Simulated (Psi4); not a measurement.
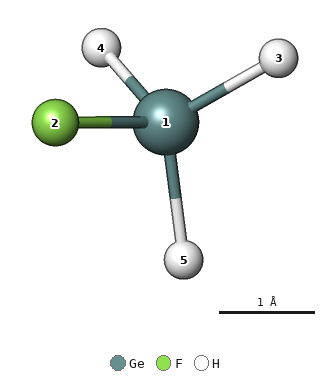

The structure as given in the input (ball-and-stick view, seen at a tilt; atoms are numbered from 1 in the order of the input). Sticks mark near contacts.

GeH$_{3}$F: field calculation

System: GeH$_{3}$F.
Method: HF/def2-SVPD, RHF, in an applied electric field (Psi4 1.11).

The geometry comes from this level: GFN2-xTB.

**The input (input.dat)**
```
memory 1600 mb

molecule molecule1 {
  0 1
  Ge    -0.001260     0.000720    -0.139740
  F      0.010260    -0.018210     1.594920
  H      1.448570     0.011740    -0.494610
  H     -0.731820     1.260740    -0.465520
  H     -0.725750    -1.254990    -0.495050
  symmetry c1
  no_reorient
  no_com
}

set {
  perturb_h true
  perturb_with dipole
  perturb_dipole [-0.0, -0.02, -0.0]
}

energy("hf/def2-SVPD")
```

Run on 1 thread of Intel Xeon (Granite Rapids), 192 GiB of memory available, shared host.

Launched with:
```bash
psi4 -i input.dat -o output.dat -n 1
```

**The program's output**
```
Psi4 1.11 release

   => Loading Basis Set <=

    Name: DEF2-SVPD
    Role: ORBITAL
    Keyword: BASIS

         ---------------------------------------------------------
                                   SCF
                              RHF Reference
                        1 Threads,   1525 MiB Core
         ---------------------------------------------------------

  ==> Geometry <==

    Molecular point group: c1
    Full point group: C1

    Geometry (in Angstrom), charge = 0, multiplicity = 1:

       Center              X                  Y                   Z               Mass
    ------------   -----------------  -----------------  -----------------  -----------------
         GE          -0.001260000000     0.000720000000    -0.139740000000    73.921177761000
         F            0.010260000000    -0.018210000000     1.594920000000    18.998403162730
         H            1.448570000000     0.011740000000    -0.494610000000     1.007825032230
         H           -0.731820000000     1.260740000000    -0.465520000000     1.007825032230
         H           -0.725750000000    -1.254990000000    -0.495050000000     1.007825032230

  Running in c1 symmetry.

  Rotational constants: A =      2.64424  B =      0.31408  C =      0.31402 [cm^-1]
  Rotational constants: A =  79272.17655  B =   9415.87615  C =   9413.95266 [MHz]
  Nuclear repulsion =  128.153780332757862

  Charge       = 0
  Multiplicity = 1
  Electrons    = 44
  Nalpha       = 22
  Nbeta        = 22

  ==> Algorithm <==

  SCF Algorithm Type is DF.
  DIIS enabled.
  MOM disabled.
  Fractional occupation disabled.
  Guess Type is SAD.
  Energy threshold   = 1.00e-06
  Density threshold  = 1.00e-06
  Integral threshold = 1.00e-12

  ==> Primary Basis <==

  Basis Set: DEF2-SVPD
    Blend: DEF2-SVPD
    Number of shells: 35
    Number of basis functions: 85
    Number of Cartesian functions: 91
    Spherical Harmonics?: true
    Max angular momentum: 2

   => Loading Basis Set <=

    Name: (DEF2-SVPD AUX)
    Role: JKFIT
    Keyword: DF_BASIS_SCF

  ==> Integral Setup <==

  DFHelper Memory: AOs need 0.024 GiB; user supplied 1.118 GiB.
  SCF_SUBTYPE=INCORE selected. In-core MEM_DF algorithm will be used.
  Using in-core AOs.

  ==> MemDFJK: Density-Fitted J/K Matrices <==

    J tasked:                   Yes
    K tasked:                   Yes
    wK tasked:                   No
    Memory [MiB]:              1144
    Algorithm:                 Core
    Schwarz Cutoff:           1E-12
    Mask sparsity (%):       0.1384
    Fitting Condition:        1E-10

   => Auxiliary Basis Set <=

  Basis Set: (DEF2-SVPD AUX)
    Blend: DEF2-UNIVERSAL-JKFIT
    Number of shells: 103
    Number of basis functions: 397
    Number of Cartesian functions: 524
    Spherical Harmonics?: true
    Max angular momentum: 5

  Perturbing V by -0.020000 mu(y).
  Minimum eigenvalue in the overlap matrix is 5.2451700627E-04.
  Reciprocal condition number of the overlap matrix is 8.1893954931E-05.
    Using symmetric orthogonalization.

  ==> Pre-Iterations <==

  SCF Guess: Superposition of Atomic Densities via on-the-fly atomic UHF (no occupation information).

   -------------------------
    Irrep   Nso     Nmo
   -------------------------
     A         85      85
   -------------------------
    Total      85      85
   -------------------------

  ==> Iterations <==

                           Total Energy        Delta E     RMS |[F,P]|

   @DF-RHF iter SAD: -2172.06658515814343   -2.17207e+03   0.00000e+00
   @DF-RHF iter   1: -2175.22139548442692   -3.15481e+00   2.48434e-02 DIIS/ADIIS
   @DF-RHF iter   2: -2175.80394591445474   -5.82550e-01   1.96637e-02 DIIS/ADIIS
   @DF-RHF iter   3: -2176.23887028038962   -4.34924e-01   1.29985e-03 DIIS/ADIIS
   @DF-RHF iter   4: -2176.24262297306041   -3.75269e-03   2.49120e-04 DIIS/ADIIS
   @DF-RHF iter   5: -2176.24284255984776   -2.19587e-04   9.44312e-05 DIIS
   @DF-RHF iter   6: -2176.24288402762340   -4.14678e-05   1.87455e-05 DIIS
   @DF-RHF iter   7: -2176.24288704327091   -3.01565e-06   3.92116e-06 DIIS
   @DF-RHF iter   8: -2176.24288718103799   -1.37767e-07   8.29139e-07 DIIS
  Energy and wave function converged.

  ==> Post-Iterations <==

    Orbital Energies [Eh]
    ---------------------

    Doubly Occupied:

       1A   -405.237156     2A    -52.161305     3A    -46.263354
       4A    -46.262609     5A    -46.262231     6A    -26.250683
       7A     -7.219736     8A     -5.199945     9A     -5.197449
      10A     -5.196277    11A     -1.687234    12A     -1.673395
      13A     -1.671564    14A     -1.667427    15A     -1.667212
      16A     -1.499383    17A     -0.771337    18A     -0.631162
      19A     -0.629735    20A     -0.608189    21A     -0.505180
      22A     -0.484302

    Virtual:

      23A      0.058255    24A      0.085230    25A      0.113041
      26A      0.132598    27A      0.162697    28A      0.182435
      29A      0.191785    30A      0.224098    31A      0.246353
      32A      0.257249    33A      0.284414    34A      0.307274
      35A      0.320675    36A      0.331840    37A      0.341338
      38A      0.365922    39A      0.383153    40A      0.392939
      41A      0.401787    42A      0.440093    43A      0.472474
      44A      0.498611    45A      0.531323    46A      0.546504
      47A      0.686532    48A      0.691125    49A      0.713446
      50A      0.777752    51A      0.782877    52A      0.824534
      53A      0.832588    54A      0.869847    55A      0.876966
      56A      0.984432    57A      1.016332    58A      1.018658
      59A      1.064413    60A      1.228880    61A      1.304214
      62A      1.321891    63A      1.727935    64A      1.734290
      65A      1.816697    66A      1.915189    67A      2.015751
      68A      2.026512    69A      2.087150    70A      2.139980
      71A      2.145587    72A      2.181782    73A      2.380091
      74A      2.393738    75A      2.404937    76A      2.933674
      77A      2.934334    78A      3.016348    79A      3.133883
      80A      3.141934    81A      3.767904    82A      3.767996
      83A      3.793266    84A      3.793679    85A      3.946335

    Final Occupation by Irrep:
              A
    DOCC [    22 ]
    NA   [    22 ]
    NB   [    22 ]

  @DF-RHF Final Energy: -2176.24288718103799

   => Energetics <=

    Nuclear Repulsion Energy =            128.1537803327578615
    One-Electron Energy =               -3291.2998413350505871
    Two-Electron Energy =                 986.9031738212544269
    Total Energy =                      -2176.2428871810384408

Computation Completed

Properties will be evaluated at   0.000000,   0.000000,   0.000000 [a0]

Properties computed using the SCF density matrix

 Multipole Moments:

 ------------------------------------------------------------------------------------
     Multipole            Electronic (a.u.)      Nuclear  (a.u.)        Total (a.u.)
 ------------------------------------------------------------------------------------

 L = 1.  Multiply by 2.5417464519 to convert [e a0] to [Debye]
 Dipole X            :         -0.0866746            0.0812960           -0.0053786
 Dipole Y            :          0.8214825           -0.2331166            0.5883659
 Dipole Z            :        -16.9914155           15.9255157           -1.0658997
 Magnitude           :                                                    1.2175162

 ------------------------------------------------------------------------------------

	total time  =          1 seconds =       0.02 minutes

    Psi4 run time: 0:00:00.71
```

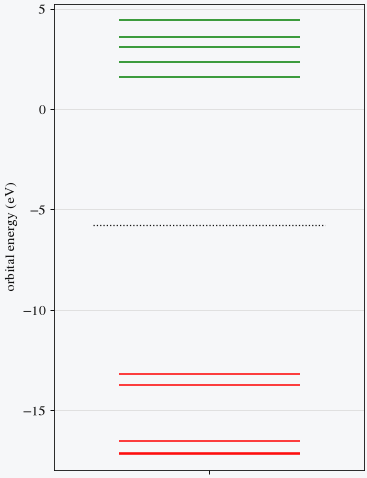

Orbital energies near the frontier; the dotted line parts filled from empty levels, and levels within 0.02 eV of each other stand side by side. Highest filled −13.18 eV, lowest empty 1.59 eV, 14.77 eV apart.

**Key numbers**

```csv
quantity,value
outcome,converged
total energy,−2176.242887 hartree
basis functions,85
HOMO,−13.18 eV
LUMO,1.59 eV
dipole moment,3.09 D
wall time,1.5 s
peak memory,0.22 GiB
```
